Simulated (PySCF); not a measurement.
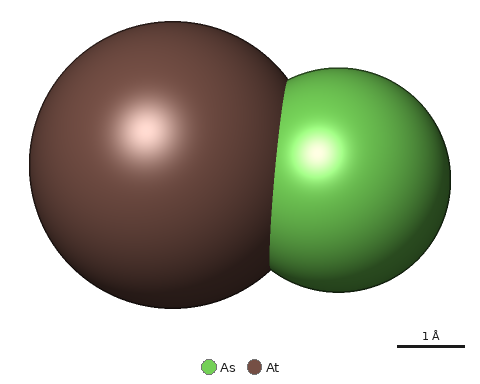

A diatomic species, drawn at its CCSD/cc-pVDZ(-PP) (ROHF) bond length. State: charge +1, doublet. Singly occupied orbitals: π↑. Program: PySCF 2.14.0; As cc-pVDZ-PP with ECP10, At cc-pVDZ-PP with ECP60; scalar-relativistic core potentials.

Give the equilibrium distance, the harmonic wavenumber and the dissociation energy to ground-configuration atoms with CCSD(T)/cc-pVDZ(-PP) (ROHF); CCSD/cc-pVDZ(-PP) (ROHF); MP2/cc-pVDZ(-PP) (ROHF); PBE0/cc-pVDZ(-PP) (UKS); r2SCAN/cc-pVDZ(-PP) (UKS); r2SCAN0/cc-pVDZ(-PP) (UKS).

The species is AsAt⁺.

| level | r_e (Å) | ω_e (cm⁻¹) | D_e (eV) |
| --- | --- | --- | --- |
| CCSD(T)/cc-pVDZ(-PP) (ROHF) | 2.518 | 255 | 2.91 |
| CCSD/cc-pVDZ(-PP) (ROHF) | 2.498 | 270 | 2.66 |
| MP2/cc-pVDZ(-PP) (ROHF) | 2.471 | 297 | 2.79 |
| PBE0/cc-pVDZ(-PP) (UKS) | 2.474 | 277 | 3.64 |
| r2SCAN/cc-pVDZ(-PP) (UKS) | 2.484 | 270 | 3.65 |
| r2SCAN0/cc-pVDZ(-PP) (UKS) | 2.466 | 272 | 3.32 |
